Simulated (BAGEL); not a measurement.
# AlHBrClO (SMILES [OH][Al]([Cl])[Br]): levels of theory compared

Wanted: a comparison of 3 runs (B3LYP/6-31G*, B3LYP/def2-SVP, PBE0/def2-SVP) of AlHBrClO. 

The calculation is run with BAGEL 1.2.2.

4 further runs of the same task are left out: 1 for a known fault of the program, 1 that didn't finish, 2 set aside as unsound or not needed.

## Step 1: The system as given

The species is AlHBrClO (5 atoms), meant as a singlet with charge 0. As SMILES, `[OH][Al]([Cl])[Br]`. Geometry: relaxed at PBE0-D4/def2-TZVP. This is one conformer, not always the lowest.

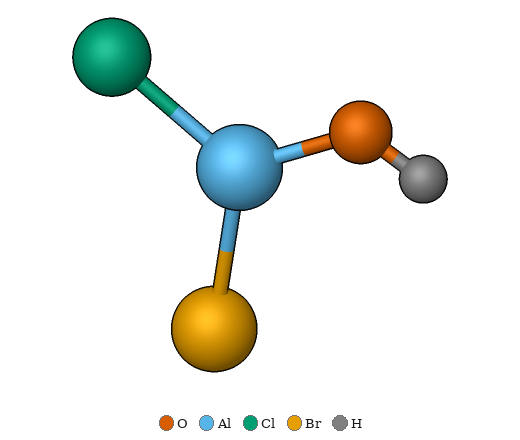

The structure, seen from a chosen angle (oxygen orange, aluminium blue, chlorine teal, bromine amber, hydrogen grey).

## Step 2: A single-point energy at B3LYP/6-31G(d) (density fitting with qzvpp-jkfit, spherical functions) (run 1)

The input, input.json:

```json
{ "bagel": [

{
  "title": "molecule",
  "basis": "6-31gs.json",
  "df_basis": "qzvpp-jkfit",
  "angstrom": true,
  "geometry": [
    { "atom": "O", "xyz": [    0.394000,    1.232900,    0.316200 ] },
    { "atom": "Al", "xyz": [    0.041000,   -0.390400,    0.081600 ] },
    { "atom": "Cl", "xyz": [    0.895100,   -1.778400,    1.359800 ] },
    { "atom": "Br", "xyz": [   -1.316100,   -1.065600,   -1.564400 ] },
    { "atom": "H", "xyz": [    0.036000,    1.927800,   -0.234700 ] }
  ]
},
{
  "title": "ks",
  "xc_func": "b3lyp"
},
{
  "title": "print",
  "file": "orbitals.molden",
  "orbitals": true
}

]}
```

The basis set 6-31G* is read from a file made from the Basis Set Exchange's data (not shown).

Started as:

```
$ BAGEL_NUM_THREADS=1 BAGEL input.json > input.out
```

The program printed:

```text
* using 1 threads per process

  ===============================================================
  ===============================================================

  *** Geometry ***

  { "atom" : "O", "xyz" : [      0.744552,      2.329843,      0.597531 ] },
  { "atom" : "Al", "xyz" : [      0.077479,     -0.737749,      0.154202 ] },
  { "atom" : "Cl", "xyz" : [      1.691494,     -3.360689,      2.569650 ] },
  { "atom" : "Br", "xyz" : [     -2.487069,     -2.013692,     -2.956288 ] },
  { "atom" : "H", "xyz" : [      0.068030,      3.643014,     -0.443519 ] },

  Number of auxiliary basis functions:      617

  Since a DF basis is specified, we compute 2- and 3-index integrals:
    o Being stored without compression. Storage requirement is 0.035 GB

  Number of basis functions:       84
  Number of electrons      :       74

    * METHOD: MOLECULE                             0.44

  *** Kohn-Sham DFT ***

    * Removing 8282 points whose weight is below 1.00e-10
    * Grid points: 66248

  === Nuclear Repulsion ===
   361.4947462264

       - DIIS with orbital gradients will be used.

  === KS iteration (b3lyp / 6-31gs.json) ===
      0      -3207.06638223          0.13151408           0.37
      1      -2863.83781308          0.19522639           0.34
      2      -2965.41439015          0.13961144           0.34
      3      -3237.33842973          0.13343270           0.35
      4      -3329.24734459          0.15553891           0.34
      5      -3346.03585522          0.09325139           0.33
      6      -3345.21314062          0.08907070           0.34
      7      -3337.43765623          0.11798825           0.34
      8      -3292.61697252          0.12250379           0.33
      9      -3292.96298603          0.18040823           0.33
     10      -3351.10398538          0.04128181           0.34
     11      -3352.36194360          0.01047364           0.34
     12      -3352.40272459          0.01059743           0.34
     13      -3352.50998428          0.00136411           0.34
     14      -3352.51093471          0.00047984           0.34
     15      -3352.51105636          0.00023162           0.34
     16      -3352.51108248          0.00002493           0.34
     17      -3352.51108269          0.00001339           0.34
     18      -3352.51108276          0.00000322           0.34
     19      -3352.51108277          0.00000133           0.35
     20      -3352.51108277          0.00000048           0.35
     21      -3352.51108277          0.00000014           0.35
     22      -3352.51108277          0.00000008           0.34
     23      -3352.51108277          0.00000002           0.34
     24      -3352.51108277          0.00000000           0.34
    * SCF iteration converged.

    * Permanent dipole moment:
           (    0.223846,    -0.657665,     0.374232) a.u.

    * METHOD: KS                                   8.83

    * METHOD: PRINT                                0.02

  ===============================================================
```

It took 9.6 s on 1 thread of Arm Neoverse V1, shared host; peak memory 0.34 GiB.

## Step 3: A single-point energy at B3LYP/def2-SVP (density fitting with qzvpp-jkfit) (run 2)

Changes to input.json since step 2:

```diff
@@ -4,5 +4,5 @@
   "title": "molecule",
-  "basis": "6-31gs.json",
+  "basis": "svp",
   "df_basis": "qzvpp-jkfit",
-  "angstrom": true,
+  "angstrom": "true",
   "geometry": [
@@ -15,11 +15,4 @@
 },
-{
-  "title": "ks",
-  "xc_func": "b3lyp"
-},
-{
-  "title": "print",
-  "file": "orbitals.molden",
-  "orbitals": true
-}
+{ "title": "ks", "xc_func": "b3lyp" },
+{ "title": "print", "file": "orbitals.molden", "orbitals": "true" }
```

Started as:

```
$ BAGEL_NUM_THREADS=1 BAGEL input.json > input.out
```

The program printed:

```text
* using 1 threads per process

  ===============================================================
  ===============================================================

  *** Geometry ***

  { "atom" : "O", "xyz" : [      0.744552,      2.329843,      0.597531 ] },
  { "atom" : "Al", "xyz" : [      0.077479,     -0.737749,      0.154202 ] },
  { "atom" : "Cl", "xyz" : [      1.691494,     -3.360689,      2.569650 ] },
  { "atom" : "Br", "xyz" : [     -2.487069,     -2.013692,     -2.956288 ] },
  { "atom" : "H", "xyz" : [      0.068030,      3.643014,     -0.443519 ] },

  Number of auxiliary basis functions:      617

  Since a DF basis is specified, we compute 2- and 3-index integrals:
    o Being stored without compression. Storage requirement is 0.037 GB

  Number of basis functions:       87
  Number of electrons      :       74

    * METHOD: MOLECULE                             0.39

  *** Kohn-Sham DFT ***

    * Removing 8282 points whose weight is below 1.00e-10
    * Grid points: 66248

  === Nuclear Repulsion ===
   361.4947462264

       - DIIS with orbital gradients will be used.

  === KS iteration (b3lyp / svp) ===
      0      -3239.73858862          0.11011991           0.40
      1      -2847.01450888          0.23505143           0.36
      2      -3019.59278058          0.06128202           0.37
      3      -2851.66161867          0.23537420           0.37
      4      -2854.56595096          0.24324846           0.39
      5      -2856.96293335          0.24848611           0.37
      6      -2856.84111863          0.24851537           0.37
      7      -2850.67347354          0.23524306           0.36
      8      -3006.44289982          0.09753055           0.37
      9      -2879.60195500          0.14822571           0.37
     10      -3286.57495547          0.12095488           0.38
     11      -3286.56760462          0.13991105           0.37
     12      -3167.12721518          0.18019942           0.38
     13      -3168.23123865          0.18740476           0.38
     14      -2987.15535623          0.12142807           0.38
     15      -3150.37109578          0.16339602           0.39
[... 76 lines of this table left out ...]
     92      -3352.27240923          0.00008110           0.36
     93      -3352.27241478          0.00002307           0.36
     94      -3352.27241492          0.00001253           0.38
     95      -3352.27241504          0.00000128           0.38
     96      -3352.27241504          0.00000076           0.38
     97      -3352.27241504          0.00000011           0.38
     98      -3352.27241504          0.00000005           0.37
     99      -3352.27241504          0.00000001           0.37
    * SCF iteration converged.

    * Permanent dipole moment:
           (    0.213790,    -0.575320,     0.350363) a.u.

    * METHOD: KS                                  37.91

    * METHOD: PRINT                                0.02

  ===============================================================
```

Wall time 39 s (1 thread of Arm Neoverse V1, shared host); peak memory 0.35 GiB.

## Step 4: The energy at PBE0/def2-SVP (density fitting with qzvpp-jkfit) (run 3)

Changes to input.json since step 3:

```diff
@@ -15,4 +15,11 @@
 },
-{ "title": "ks", "xc_func": "b3lyp" },
-{ "title": "print", "file": "orbitals.molden", "orbitals": "true" }
+{
+  "title": "ks",
+  "xc_func": "pbe0"
+},
+{
+  "title": "print",
+  "file": "orbitals.molden",
+  "orbitals": "true"
+}
```

Started as:

```
$ BAGEL_NUM_THREADS=1 BAGEL input.json > input.out
```

The program printed:

```text
* using 1 threads per process

  ===============================================================
  ===============================================================

  *** Geometry ***

  { "atom" : "O", "xyz" : [      0.744552,      2.329843,      0.597531 ] },
  { "atom" : "Al", "xyz" : [      0.077479,     -0.737749,      0.154202 ] },
  { "atom" : "Cl", "xyz" : [      1.691494,     -3.360689,      2.569650 ] },
  { "atom" : "Br", "xyz" : [     -2.487069,     -2.013692,     -2.956288 ] },
  { "atom" : "H", "xyz" : [      0.068030,      3.643014,     -0.443519 ] },

  Number of auxiliary basis functions:      617

  Since a DF basis is specified, we compute 2- and 3-index integrals:
    o Being stored without compression. Storage requirement is 0.037 GB

  Number of basis functions:       87
  Number of electrons      :       74

    * METHOD: MOLECULE                             0.38

  *** Kohn-Sham DFT ***

    * Removing 8282 points whose weight is below 1.00e-10
    * Grid points: 66248

  === Nuclear Repulsion ===
   361.4947462264

       - DIIS with orbital gradients will be used.

  === KS iteration (pbe0 / svp) ===
      0      -3239.15673815          0.11017071           0.38
      1      -2851.37049769          0.23849842           0.36
      2      -3019.17159589          0.06142974           0.36
      3      -2848.01637713          0.23046461           0.35
      4      -2851.47968554          0.23875032           0.36
      5      -2859.00894513          0.25484834           0.36
      6      -2858.93934730          0.25477807           0.36
      7      -2854.80662562          0.24704572           0.36
      8      -3006.08269310          0.09846940           0.35
      9      -2879.32913810          0.14869522           0.35
     10      -3308.69317677          0.10126370           0.36
     11      -3167.00161521          0.18327190           0.35
     12      -3168.24578659          0.18577413           0.35
     13      -3221.07236020          0.22643610           0.36
     14      -3134.21534673          0.17670103           0.35
     15      -3313.19484399          0.16137803           0.35
     16      -3314.91549025          0.13168426           0.35
     17      -3341.51883862          0.10168672           0.35
     18      -3347.37127053          0.06136157           0.35
     19      -3351.48293242          0.01675182           0.35
     20      -3351.55523850          0.00604527           0.36
     21      -3351.56971439          0.00152984           0.36
     22      -3351.57196207          0.00039691           0.36
     23      -3351.57204671          0.00009221           0.36
     24      -3351.57205307          0.00002823           0.36
     25      -3351.57205362          0.00000805           0.36
     26      -3351.57205365          0.00000249           0.36
     27      -3351.57205365          0.00000053           0.35
     28      -3351.57205365          0.00000018           0.35
     29      -3351.57205365          0.00000006           0.35
     30      -3351.57205365          0.00000002           0.35
     31      -3351.57205365          0.00000001           0.35
    * SCF iteration converged.

    * Permanent dipole moment:
           (    0.217060,    -0.591987,     0.356770) a.u.

    * METHOD: KS                                  11.64

    * METHOD: PRINT                                0.02

  ===============================================================
```

Wall time 12 s (1 thread of Arm Neoverse V1, shared host); peak memory 0.35 GiB.

## Step 5: All runs side by side

| run | level | energy (Eh) | dipole moment (D) | HOMO energy (eV) | LUMO energy (eV) | wall time |
| --- | --- | --- | --- | --- | --- | --- |
| 1 | B3LYP/6-31G* (density fitting with qzvpp-jkfit, spherical functions) | -3352.511083 | 2.01 | -8.48 | -1.34 | 9.6 s |
| 2 | B3LYP/def2-SVP (density fitting with qzvpp-jkfit) | -3352.272415 | 1.80 | -8.33 | -1.08 | 39 s |
| 3 | PBE0/def2-SVP (density fitting with qzvpp-jkfit) | -3351.572054 | 1.84 | -8.70 | -0.86 | 12 s |

## Step 6: Results

| quantity | value |
| --- | --- |
| run 3: total energy | -3351.57205 Eh |
| run 3: dipole moment | 1.84 D |
| run 3: HOMO energy | -8.70 eV |
| run 3: LUMO energy | -0.86 eV |
| run 3: HOMO–LUMO gap | 7.84 eV |

The dipole moment (its size) runs from 1.80 D (B3LYP/def2-SVP) to 2.01 D (B3LYP/6-31G*). The HOMO–LUMO gap runs from 7.14 eV (B3LYP/6-31G*) to 7.84 eV (PBE0/def2-SVP). The two ends differ in method and basis. Totals of different functionals can't be ranked against each other. All runs together took 61 s, the longest 39 s.
